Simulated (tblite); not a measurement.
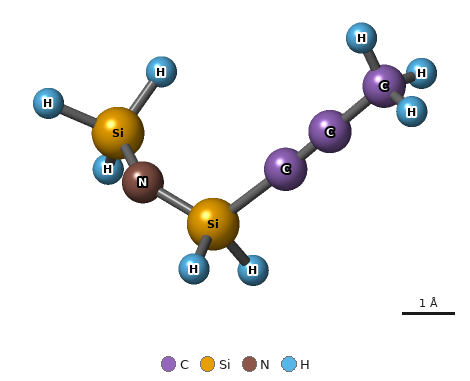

The structure as given in the input (ball-and-stick view, seen at a tilt). Bond lengths as drawn: C–C 1.20 to 1.46 Å, C–H 1.09 Å, C–Si 1.88 Å, H–Si 1.49 to 1.50 Å and N–Si 1.66 to 1.67 Å.

**Run report: C₃H₈NSi₂ (charge −1), molecular dynamics**

C₃H₈NSi₂, charge −1, computed with GFN2-xTB Langevin dynamics, gas phase (tblite 0.8.0).

The input:
```
{"job": {"kind": "md", "xc": "GFN2-xTB", "basis": "xTB", "temperature": 300, "steps": 2000, "every": 50}, "charge": -1, "multiplicity": 1}
C     -3.223147     0.050663     0.867569
C     -1.995336     0.404585     0.163263
C     -0.987923     0.695316    -0.427951
Si     0.638869     1.141476    -1.262978
N      2.014550     1.023053    -0.333411
Si     3.003917    -0.154952     0.309526
H     -3.466180    -1.002924     0.706263
H     -3.105794     0.218927     1.940891
H     -4.059312     0.658390     0.510354
H      0.435919     2.568100    -1.654334
H      0.511588     0.354048    -2.538031
H      3.881790    -0.898018    -0.656438
H      2.389966    -1.270344     1.099742
H      3.960415     0.491233     1.253368
```

The first line tells a small driver script what to run in tblite; the rest is the geometry in Å.

Hardware: 1 CPU thread, shared host.

Command:
```bash
OMP_NUM_THREADS=1 python <driver script> task.json out
```

What the program printed:
```
t/fs     T/K      E/eV
    0.0   232.4   -464.04154
   25.0   132.4   -463.77881
   50.0   207.3   -463.72869
   75.0   284.6   -463.78771
  100.0   268.0   -463.64044
  125.0   284.6   -463.61161
  150.0   183.1   -463.59533
  175.0   356.6   -463.67840
  200.0   370.9   -463.63139
  225.0   292.7   -463.44219
  250.0   293.7   -463.40492
  275.0   402.7   -463.47962
  300.0   277.7   -463.43110
  325.0   408.8   -463.46532
  350.0   329.1   -463.12418
  375.0   472.8   -463.31981
  400.0   557.8   -463.13907
  425.0   517.0   -463.20917
  450.0   624.0   -463.23004
  475.0   439.6   -462.96929
  500.0   416.4   -463.05367
  525.0   568.1   -463.61329
  550.0   414.9   -463.42076
  575.0   457.1   -463.31379
  600.0   579.0   -463.54794
  625.0   347.9   -463.21662
  650.0   562.4   -463.46698
  675.0   415.0   -463.24574
  700.0   405.6   -463.18526
  725.0   335.5   -463.09533
  750.0   383.3   -463.08003
  775.0   171.6   -462.73555
  800.0   367.8   -463.20244
  825.0   498.9   -463.45217
  850.0   346.4   -463.40537
  875.0   406.6   -463.50733
  900.0   307.4   -463.30439
  925.0   386.9   -463.40849
  950.0   357.9   -463.56016
  975.0   306.5   -463.53662
 1000.0   300.0   -463.49367
```

Trajectory as extended XYZ (Å, eV, eV/Å), 7 of the 41 frames kept, from step=0 to step=40:
```
14
Properties=species:S:1:pos:R:3:forces:R:3 step=0 time_fs=0.0 energy=-464.04154 temperature=232.4
C    -3.2231    0.0507    0.8676    0.0036   0.0036  -0.0009
C    -1.9953    0.4046    0.1633    0.0013  -0.0058  -0.0045
C    -0.9879    0.6953   -0.4280   -0.0079   0.0039  -0.0030
Si    0.6389    1.1415   -1.2630    0.0003  -0.0087   0.0004
N     2.0146    1.0231   -0.3334    0.0032  -0.0059   0.0013
Si    3.0039   -0.1550    0.3095   -0.0014   0.0017   0.0025
H    -3.4662   -1.0029    0.7063    0.0016   0.0048   0.0008
H    -3.1058    0.2189    1.9409   -0.0014  -0.0024   0.0011
H    -4.0593    0.6584    0.5104    0.0025  -0.0037   0.0014
H     0.4359    2.5681   -1.6543   -0.0003   0.0088   0.0015
H     0.5116    0.3540   -2.5380    0.0018   0.0014   0.0038
H     3.8818   -0.8980   -0.6564   -0.0036  -0.0056  -0.0004
H     2.3900   -1.2703    1.0997   -0.0010   0.0006  -0.0028
H     3.9604    0.4912    1.2534    0.0013   0.0075  -0.0011
14
Properties=species:S:1:pos:R:3:forces:R:3 step=7 time_fs=175.0 energy=-463.67840 temperature=356.6
C    -3.2648    0.5614    0.4931    1.6099  -0.6830   1.2564
C    -1.9390    0.7835   -0.0973   -1.9433  -0.1061   0.8012
C    -0.8737    0.7935   -0.6182    1.3476   0.2921  -0.6735
Si    0.8116    1.1706   -1.3009    0.6837   0.6632   1.2661
N     2.0707    0.6610   -0.3319    0.2919  -0.1821  -0.1690
Si    2.7776   -0.4681    0.6775   -0.8044  -0.0917   0.0702
H    -3.3999   -0.5458    0.4545   -0.2908   0.7751   0.5643
H    -3.2599    1.0137    1.5307   -0.1629  -0.8798  -0.8527
H    -4.0090    1.0373   -0.0671   -1.1554   0.6478  -0.8662
H     0.8433    2.7391   -1.2724   -0.0603  -0.7077  -0.2788
H     0.5934    0.6782   -2.6476    0.1703  -0.1306  -0.8110
H     3.3407    0.1971    1.8931    0.2204   0.0014  -0.1342
H     3.8797   -1.3873    0.1291   -0.3334   0.3330   0.1031
H     1.7631   -1.4229    1.3472    0.4265   0.0682  -0.2758
14
Properties=species:S:1:pos:R:3:forces:R:3 step=13 time_fs=325.0 energy=-463.46532 temperature=408.8
C    -3.3724    1.2424    0.3931    3.1722  -1.0883   1.0028
C    -1.9327    1.1359   -0.0998   -1.6679   0.0497   0.5150
C    -0.8609    1.0365   -0.6379   -1.4184   0.0337   0.7389
Si    0.8929    1.1383   -1.0867    2.5915   0.5705   0.8860
N     2.1384    0.5736   -0.0979   -0.2839  -1.5250   0.0515
Si    2.6857   -0.9574    0.4470    0.2723   2.2055  -0.2805
H    -3.9638    1.3160   -0.4397   -1.6217   0.2687  -1.9099
H    -3.6349    0.3358    0.9588    0.1072   0.2697  -0.0720
H    -3.4479    2.1075    1.0194   -0.1345   0.4439   0.3722
H     1.2572    2.6074   -1.0785   -0.3877  -0.1009  -0.1500
H     0.7799    0.7559   -2.4718    0.0401  -0.3603  -1.0074
H     1.8324   -1.8091    1.2462   -0.5084  -0.4304   0.2389
H     3.8980   -0.7440    1.2728    0.0015   0.4195   0.6462
H     3.4704   -1.8198   -0.4124   -0.1624  -0.7563  -1.0318
14
Properties=species:S:1:pos:R:3:forces:R:3 step=20 time_fs=500.0 energy=-463.05367 temperature=416.4
C    -3.2552    1.0857    0.0386    0.5579   1.2549  -1.4646
C    -1.8873    1.3364   -0.4116    0.5628  -0.2341   0.5275
C    -0.7030    1.3729   -0.6047    1.5089   0.5808  -0.3796
Si    1.2070    1.4393   -0.9558   -0.5190   0.9355  -0.8711
N     1.9150    0.1864   -0.1864    0.7922  -1.2703   0.7974
Si    2.3377   -1.2097    0.6362   -0.0945  -0.0760  -0.8274
H    -3.7309    2.1025   -0.1191   -0.5106  -1.3591  -0.5021
H    -3.5184    0.2092   -0.6670   -0.7030   1.3769   1.8335
H    -3.2225    1.0527    1.1269   -0.3223  -1.2041  -0.1261
H     2.0472    2.8164   -0.7661   -0.8070  -0.6120   0.2987
H     1.2398    1.5212   -2.4915   -0.1772  -0.2524   0.2928
H     1.1615   -1.9185    1.2455    0.1973   0.0828   0.1122
H     3.3919   -0.9788    1.6694   -0.1428   0.0111   0.0431
H     3.0025   -2.4465   -0.1694   -0.3427   0.7660   0.2657
14
Properties=species:S:1:pos:R:3:forces:R:3 step=27 time_fs=675.0 energy=-463.24574 temperature=415.0
C    -2.8351    0.6401   -0.5906    0.5711   0.7197   1.9104
C    -1.4787    1.2643   -0.4900   -1.8353  -2.4027  -0.2381
C    -0.3577    1.5740   -0.2310   -0.1836   0.6369   0.0681
Si    1.4214    1.6524   -0.5029    1.5056   1.6216  -0.6452
N     2.1298    0.2014   -0.1875    0.7506   0.0416   0.0287
Si    1.5910   -1.2483    0.3852    0.5269  -1.1972  -0.1724
H    -3.3587    1.5276   -0.2671   -1.3609  -0.0626   0.1237
H    -3.1090    0.3936   -1.5801   -0.0620  -0.2652  -1.0375
H    -3.1108   -0.2456    0.0987    0.9547   1.3434  -0.8606
H     1.9022    2.8371    0.3581   -0.0750  -0.3374  -0.2776
H     1.6086    2.1875   -2.0057   -0.1264  -0.3094   0.8560
H     1.1178   -1.5543    1.7435    0.1873   0.2442   0.6334
H     2.7157   -2.2415    0.1121   -0.2334   0.2433   0.2252
H     0.4527   -1.8649   -0.2695   -0.6197  -0.2761  -0.6140
14
Properties=species:S:1:pos:R:3:forces:R:3 step=33 time_fs=825.0 energy=-463.45217 temperature=498.9
C    -2.9301    0.8811   -0.4096    0.3081  -1.5300  -0.9030
C    -1.5411    1.2423   -0.5133    2.3157   0.7451   0.0600
C    -0.3607    1.5029   -0.6777   -0.4770   0.0307   0.4993
Si    1.5517    1.6123   -0.3406   -1.2496   0.1659  -0.3795
N     2.2538    0.1188   -0.2198   -0.2133  -0.0454  -0.4240
Si    1.4671   -1.2439    0.2983    1.3712  -1.4894   1.3735
H    -3.4516    1.2995    0.4214   -0.2344   0.2833   0.5479
H    -3.3956    1.1342   -1.3470   -0.6190   0.3598  -0.3649
H    -2.9402   -0.2322   -0.3822   -0.2970   0.4301   0.3579
H     1.5970    2.3707    0.9230   -0.0808   0.4000   0.1348
H     2.1775    2.3814   -1.4273   -0.0196   0.2595  -0.1273
H     0.3565   -1.3177    1.3525    0.2997   0.1345  -0.4935
H     2.7638   -1.8490    1.0871   -1.0281  -0.1039  -0.3382
H     1.1106   -2.3514   -0.6637   -0.0759   0.3598   0.0569
14
Properties=species:S:1:pos:R:3:forces:R:3 step=40 time_fs=1000.0 energy=-463.49367 temperature=300.0
C    -3.1873    1.2630   -0.1446    1.2016   0.7654   0.3237
C    -1.7330    1.5029   -0.2792    0.9408   0.0183  -0.1221
C    -0.5373    1.7001   -0.4054   -2.0416  -0.2377   0.2654
Si    1.3044    1.5234   -0.4528    0.4385  -0.8170  -0.5702
N     1.9381   -0.0111   -0.5515    0.0338  -0.8055  -0.4394
Si    2.0913   -1.4827    0.2186    0.3184   1.3482   1.6140
H    -3.5661    1.9205    0.6262   -0.1386   0.1724   0.5855
H    -3.6721    1.6173   -1.0441   -0.2941  -0.6989  -0.4311
H    -3.3299    0.2355    0.1835   -0.3359   0.0002  -0.5292
H     1.7556    2.1780    0.7571    0.1330   0.7255   0.4360
H     1.6633    2.1871   -1.7379    0.0545   0.2582   0.0963
H     1.7173   -2.8307   -0.2320   -0.2457  -0.0750  -0.3640
H     1.3182   -1.3292    1.6724    0.5151  -0.5220  -0.7599
H     3.5974   -1.6493    0.5719   -0.5798  -0.1320  -0.1051
```

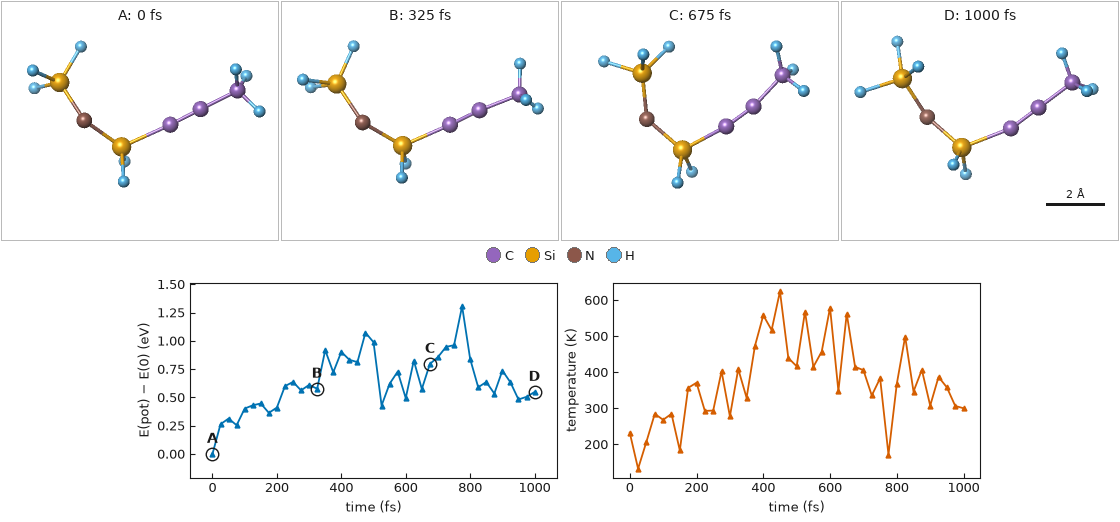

Frames of the molecular dynamics (ball-and-stick, seen on its broad side) above the curves, on which the letters mark them. The trajectory kept here has 41 frames over 1000 fs. The temperature starts at 232 K, ranges from 132 to 624 K and averages 397 K over the second half. The potential energy ends 0.548 eV above its first value. After an unweighted best fit of the last frame on the first, the root-mean-square displacement is 1.29 Å, and H9 has moved furthest (2.32 Å).

Summary:

- outcome: finished
- mean temperature over the second half: 397 K
- trajectory: 41 frames kept, 1000 fs
- wall time: 42 s
- peak memory: 0.19 GiB
